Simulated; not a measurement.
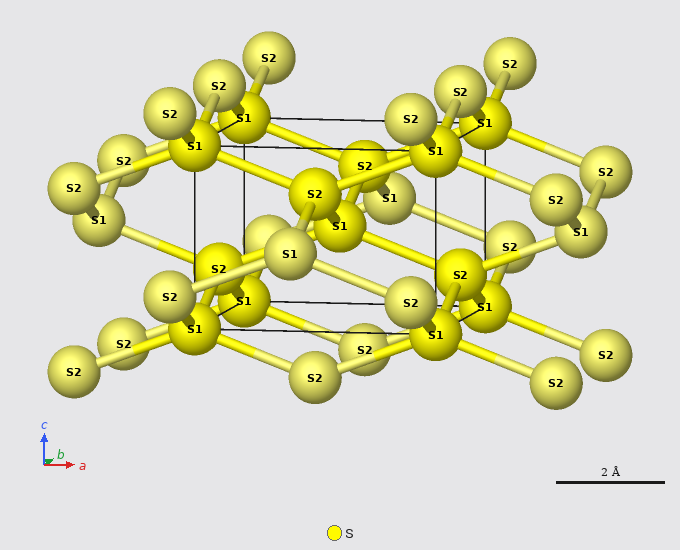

Figure 1. The structure as given in the input (ball-and-stick view of the cell 2 times as large as that of the calculation, set on its symmetry axes, seen slightly off an axis; neighbours outside the cell are drawn fainter; atoms are numbered from 1 in the order of the input). Near neighbours in the crystal (not all of them lie inside the picture): S has 4 S at 2.44 Å.

Run report: S, single-point calculation

S (2 atoms in the cell), computed with DFT, revPBE, plane waves, PAW, spin-polarised.

The structure was made by swapping elements on the sites of another compound; it need not be a known phase. Figures and captions count atoms from 1; the log counts them from 0 in places.

What the program printed:
```
Engine: dft, x86_64-unknown-linux-gnu
Pseudopotentials: kind: paw
Pseudopotential: S, paw, valence charge 6, recommended cutoff 420 eV (normal), S.paw
Functional definition: revPBE
  parameter kappa = 1.245
  parameter beta = 0.06672455060314922
  exchange = pbe_x(kappa = kappa, mu = beta*pi^2/3)
  correlation = pbe_c(beta = beta)
Crystal: 2 atoms, lattice volume = 35.708 Å³
Basis set: ecut = 420 eV, 709 PW (Γ), exchange–correlation on 50×50×50 points (8 copies of the dense FFT grid, shifted against one another)
Bands: 11, of which v1, the nominal top of the filled ones, is band 6 counted from 1 (5 counted from 0)
Symmetry: 16 space group operations
Space group: I41/amd (ITA 141), of the structure as read, at distance tolerance 3.3e-5 Å
Magnetic group: BNS 141.551 (UNI 1211), of the structure as read, at distance tolerance 3.3e-5 Å
k-points: 641 of 8000
Non-local potential: S, projectors of the file, l = 0: 2, l = 1: 2, l = 2: 2
PAW form: soft (Blöchl's): semilocal exchange-correlation on the pseudo side does not see the compensation charge
PAW frozen core: S, regenerated for the run's functional, and the local potential with it (the file was generated under x = pbe(κ = 0.804, μ = 0.2195149727645171), c = pbe(β = 0.06672455060314922))
PAW one-centre angular grid: S, 110 points (default); XC on 64 Gauss nodes
Initial density: superposition of atomic densities (chi_scale 0.1, normalization cell)
Starting moments: Σ|m| = 0.4 μB on 2 of 2 sites
Initial wavefunctions: pseudopotential atomic-orbital guess
Functional: x = revpbe(κ = 1.245, μ = 0.2195149727645171), c = pbe(β = 0.06672455060314922)
iter 1 solved again at ethr=1.47e-3 eV; its pass at ethr=1.00e-1 eV (dr2=1.76e-1 eV) is discarded
SCF iter   1: F=—  HF=-1807.555845 eV  |F-HF|=—  |Δ(HF+E_count)|=         —  Δρ=1.66e-2 (↑1.65e-2 ↓1.66e-2)  dr2=1.77e-1  dr2_m=1.47e-2  M=0.034 μB ∫|m|=0.036 μB  β_m=0.30  ethr=1.47e-3  ⟨swp⟩=3.9  Hψ=82819  notcnv=0
preconditioner: auto → none  [metal: Δε(μ)=0.021 eV  Ē_g=12.525 eV  σ=0.100 eV  W_gap=0.11  n_scr=4 (ndim 8)  ℏωp=21.5 eV  f_vac=0.000  D(μ)=0.37/eV (n_scr^D=0)  sad-step TF]
SCF iter   2: F=—  HF=-1807.550233 eV  |F-HF|=—  |Δ(HF+E_count)|=   5.61e-3  Δρ=1.24e-2 (↑1.22e-2 ↓1.24e-2)  dr2=1.01e-1  dr2_m=7.83e-3  M=0.025 μB ∫|m|=0.026 μB  β_m=0.30  ethr=1.47e-3  ⟨swp⟩=2.0  Hψ=22763  notcnv=0  defer=2
iter 3 solved again at ethr=1.19e-5 eV; its pass at ethr=8.39e-4 eV (dr2=1.43e-3 eV) is discarded
SCF iter   3: F=—  HF=-1807.538567 eV  |F-HF|=—  |Δ(HF+E_count)|=   1.17e-2  Δρ=3.95e-3 (↑3.64e-3 ↓3.95e-3)  dr2=1.53e-3  dr2_m=4.04e-3  M=0.019 μB ∫|m|=0.020 μB  β_m=0.30  ethr=1.19e-5  ⟨swp⟩=2.9  Hψ=52846  notcnv=0  defer=6
SCF iter   4: F=—  HF=-1807.541356 eV  |F-HF|=—  |Δ(HF+E_count)|=   2.79e-3  Δρ=2.83e-3 (↑2.65e-3 ↓2.83e-3)  dr2=7.01e-4  dr2_m=2.17e-3  M=0.014 μB ∫|m|=0.015 μB  β_m=0.30  ethr=1.19e-5  ⟨swp⟩=2.0  Hψ=21949  notcnv=0  defer=5
SCF iter   5: F=—  HF=-1807.543189 eV  |F-HF|=—  |Δ(HF+E_count)|=   1.83e-3  Δρ=1.92e-3 (↑1.92e-3 ↓1.86e-3)  dr2=1.29e-5  dr2_m=1.17e-3  M=0.010 μB ∫|m|=0.011 μB  β_m=0.30  ethr=5.84e-6  ⟨swp⟩=3.0  Hψ=25734  notcnv=0  defer=1
SCF iter   6: F=—  HF=-1807.543818 eV  |F-HF|=—  |Δ(HF+E_count)|=   6.29e-4  Δρ=1.41e-3 (↑1.41e-3 ↓1.37e-3)  dr2=4.02e-6  dr2_m=6.29e-4  M=0.008 μB ∫|m|=0.008 μB  β_m=0.30  ethr=1.07e-7  ⟨swp⟩=3.0  Hψ=27828  notcnv=0  defer=1
SCF iter   7: F=—  HF=-1807.544154 eV  |F-HF|=—  |Δ(HF+E_count)|=   3.35e-4  Δρ=1.02e-3 (↑1.02e-3 ↓1.02e-3)  dr2=1.01e-7  dr2_m=3.40e-4  M=0.006 μB ∫|m|=0.006 μB  β_m=0.30  ethr=3.35e-8  ⟨swp⟩=3.0  Hψ=29593  notcnv=0  defer=3
Mixer restart at iter 7: flushing history
spin-set hold released at iteration 7 (site moments contracting): the magnetisation degrees of freedom join the quasi-Newton model from the next iteration; the mixer history was flushed
SCF iter   8: F=—  HF=-1807.544332 eV  |F-HF|=—  |Δ(HF+E_count)|=   1.79e-4  Δρ=7.52e-4 (↑7.47e-4 ↓7.52e-4)  dr2=4.55e-8  dr2_m=1.84e-4  M=0.004 μB ∫|m|=0.005 μB  β_m=0.65  ethr=8.46e-10  ⟨swp⟩=4.0  Hψ=33763  notcnv=0  defer=2
SCF iter   9: F=—  HF=-1807.544540 eV  |F-HF|=—  |Δ(HF+E_count)|=   2.08e-4  Δρ=2.06e-5 (↑2.06e-5 ↓1.95e-5)  dr2=9.87e-10  dr2_m=1.32e-7  M=0.000 μB ∫|m|=0.000 μB  β_m=0.82  ethr=3.80e-10  ⟨swp⟩=5.0  Hψ=42655  notcnv=0
SCF iter  10: F=—  HF=-1807.544540 eV  |F-HF|=—  |Δ(HF+E_count)|=   1.15e-7  Δρ=6.98e-6 (↑6.78e-6 ↓6.98e-6)  dr2=3.55e-11  dr2_m=1.55e-8  M=0.000 μB ∫|m|=0.000 μB  β_m=0.91  ethr=8.23e-12  ⟨swp⟩=5.0  Hψ=42521  notcnv=0
SCF iter  11: F=—  HF=-1807.544540 eV  |F-HF|=—  |Δ(HF+E_count)|=   5.05e-8  Δρ=3.97e-7 (↑3.97e-7 ↓2.55e-7)  dr2=4.97e-11  dr2_m=2.63e-11  M=0.000 μB ∫|m|=0.000 μB  β_m=0.89  ethr=1.00e-12  ⟨swp⟩=5.0  Hψ=43789  notcnv=0
SCF iter  12: F=-1807.544540 eV  HF=-1807.544540 eV  |F-HF|=3.64e-12  |Δ(HF+E_count)|=  3.57e-11  Δρ=9.80e-8 (↑9.73e-8 ↓9.80e-8)  dr2=1.77e-12  dr2_m=2.77e-12  M=0.000 μB ∫|m|=0.000 μB  ethr=1.00e-12  ⟨swp⟩=2.6  Hψ=25732  notcnv=0
SCF 1 converged in 12 iterations: F = -1807.544540 eV  dr2 = 1.77e-12
  greatest PAW one-centre occupation: 0.897 electrons in one spin orbital (limit 2), on the S atom at site 1 (counted from 0), in its partial waves of l = 0
```

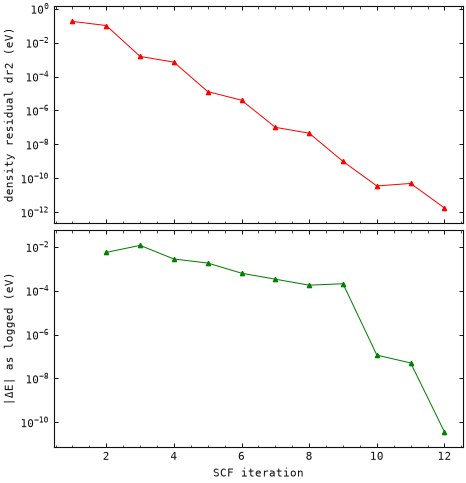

Figure 2. Convergence of the self-consistent field: density residual dr2 and size of the energy change against the SCF iteration. The residual falls almost steadily, with no more than small rises.

```
the search or the solves at the SCF's close seem to have found levels that the self-consistency loop had missed (the run counts 3). By its estimate they hold under 1e-12 electrons; where the run keeps them, the occupations were computed again with them
WARN: the starting moments were not kept: the SCF closed with an absolute magnetisation of 1.6e-6 μB, where they sum to 0.4 μB in size (2 sites). That is at most 0.1 of that sum. Measured as dr2_m measures the in/out step, that magnetisation stands 5.8e-13 eV from none, at or under the dr2_threshold of 1.0e-7 eV: it is no larger than a step whose dr2_m would equal this threshold. The system may hold no moment; this SCF shows only that its start led to no more than that. To try another start: raise the starting moments (crystal.atoms[].spin, magnetization.per_species, magnetization.initial_magnetization, or on a non-collinear deck that types none of these the spinor_matrix: blocks that start its atoms; where the total moment is fixed, keep their sum and leave initial_magnetization as it is; typed ones take the place of any that the run laid by itself, positive ones on a crystal's lanthanoids without a Hubbard term where scf.initial_density.shell_occupations: [] is typed) or, if the notice of its spin-set hold's release reads "site moments contracting" or "site moments show no strong build", lengthen the hold (scf.mixing.spin_hold: { on: { confirm: 4 } }). Each may lead to a state that holds a moment. A second SCF, from the converged charge density, with the starting moments and any scf.initial_density.shell_occupations laid on it anew, would have followed, and was not run: the deck does not ask for one (magnetization.retry_lost_moments is false, the default). To let it run, set magnetization.retry_lost_moments: true and run the deck again, where that key's refused combinations let it; where memory then withholds it, that run's warning says so.
SCF converged after 12 iterations
Magnetization: 0.0000 μB (6.0000 up, 6.0000 down)
Absolute magnetization: 0.0000 μB (∫|ρ↑−ρ↓|, with the PAW one-centre terms)
Spin contamination: 0.0000 ħ² per cell (⟨S²⟩ above its minimum at these occupations)
Per-site moments (μB) at R_I (Å): [(6.025134152968906e-8, 1.0058845645680683), (6.025134160151881e-8, 1.0058845645680683)]
Free energy (F): -1807.544540 eV
Harris-Foulkes:  -1807.544540 eV  (|F-HF|=3.64e-12)
Internal energy: -1807.542675 eV  (E = F + TS)
E sigma→0 (E₀):  -1807.543608 eV
Entropy (-TS):   -0.001865 eV (-0.932 meV/atom)
Fermi energy:    7.992786 eV
--- Per-component energies (eV) ---
  E_band       = 11.645835
  E_kinetic    = 208.995621
  E_local      = -165.328585  (includes V_loc(G=0)·N_el)
  E_nonlocal   = 58.598637
  E_hartree    = 45.522560
  E_xc         = -192.575555
  E_vxc        = -172.357921  (∫ρ·V_xc dr)
  E_paw        = -1204.866404  (= ΣΔE_a)
  E_vpaw       = -9.307024  (= ΣTr[D̂ρ^β])
  E_aug_tail   = 0.000003  (compensation charges beyond the density's cutoff)
  E_ewald      = -557.833924
  E_core_change = -0.055029  (= ΣΔE_core)
  E_smearing   = -0.001865  (= −TS)
  E_closure    = -0.000000  (closes the sum)
  Σ components = -1807.544540   (vs F -1807.544540, Δ=0.00e0)
--- Forces (eV/Å), atoms counted from 1 ---
  atom   1  S      0.00000000    -0.00000000    -0.00000000
  atom   2  S     -0.00000000     0.00000000     0.00000000
  max |Σ_I F_I| component: 2.78e-17 eV/Å
--- Stress (GPa, compression-positive) ---
        5.785717       0.000000       0.000000
        0.000000       5.785717      -0.000000
        0.000000      -0.000000       5.286244
  P = ⅓ Tr σ = 5.6192 GPa (56.192 kbar)
--- Band table (eV; the first three rows and the last of 1282) ---
  k-point 0 ↑: bands = ["-8.9945", "-0.8180", "2.9438", "2.9438", "6.6658", "7.0555", "9.5742", "9.5742", "11.8778", "15.7847", "16.5656"]
  k-point 1 ↑: bands = ["-8.9656", "-0.9622", "2.9574", "3.0552", "6.5887", "7.0648", "9.5216", "9.6390", "11.9631", "15.8145", "16.2933"]
  k-point 2 ↑: bands = ["-8.8791", "-1.3468", "2.9976", "3.3439", "6.3833", "7.0940", "9.3716", "9.7982", "12.2111", "15.8267", "15.8724"]
  k-point 640 ↓: bands = ["-5.1618", "-5.1618", "0.1593", "0.1593", "5.9205", "5.9205", "12.2081", "12.2081", "16.9780", "16.9780", "19.8174"]
```

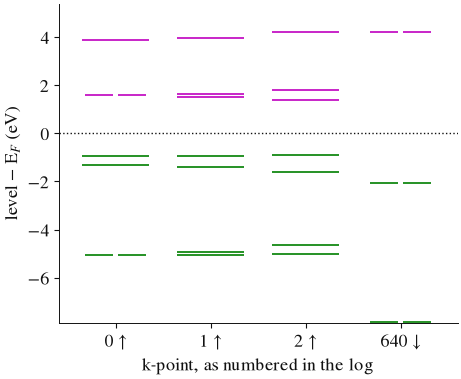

Figure 3. Kohn–Sham levels near the Fermi level (dotted) at the few k-points that the log prints; levels within 0.02 eV of each other stand side by side. The system is metallic on the full mesh.

This output came from the following input.

The input:
```yaml
crystal:
  lattice:
    - [-2.2832663058, 2.2832663058, 1.7123275564]
    - [2.2832663058, -2.2832663058, 1.7123275564]
    - [2.2832663058, 2.2832663058, -1.7123275564]
  atoms:
    - { symbol: S, position: [0.0, 0.0, 0.0], spin: 0.2 }
    - { symbol: S, position: [0.75, 0.25, 0.5], spin: 0.2 }
basis:
  precision: f64
kpoints:
  mp_grid: { grid: [20, 20, 20] }
hamiltonian:
  xc: revpbe
scf:
  occupations: { method: gaussian, width: 0.1 }
  eigensolver: { kind: davidson }
output:
  forces: true
  eigenvalues: true
  stress: true
magnetization:
  spin_polarized: true
```

Launched with:
```bash
dft run input.yaml --threads 4 --pin off --max-ram 8192MiB --backend cpu --events-out ev --progress --plain --runs-dir out
```

Results in brief:

```json
{"quantity": "outcome", "value": "converged"}
{"quantity": "space group (tolerance 0.01 Å)", "value": "I4₁/amd (141)"}
{"quantity": "electrons treated", "value": "12"}
{"quantity": "free energy", "value": "−1807.5445 eV"}
{"quantity": "Fermi energy", "value": "7.993 eV"}
{"quantity": "gap on the k-point mesh", "value": "none (metallic)"}
{"quantity": "net moment of the cell", "value": "0.00 μB"}
{"quantity": "integrated absolute moment", "value": "0.00 μB"}
{"quantity": "pressure", "value": "5.62 GPa"}
{"quantity": "largest force (length of the vector)", "value": "under 0.001 eV/Å"}
{"quantity": "hardware", "value": "4 threads of an x86-64 CPU, shared host"}
{"quantity": "wall time", "value": "5.4 s (CPU time 20 s)"}
{"quantity": "peak memory", "value": "0.54 GiB"}
```

Remarks:

Settings chosen away from the usual ones: hamiltonian.xc set to revpbe (from pbesol); scf.eigensolver.kind set to davidson; basis.precision set to f64; magnetization set to {"spin_polarized": true}; basis.ecutwfc removed. Warnings of the run: some starting moments were not kept. The cell is under a pressure of 5.6 GPa at this level, so it is not at its equilibrium volume.
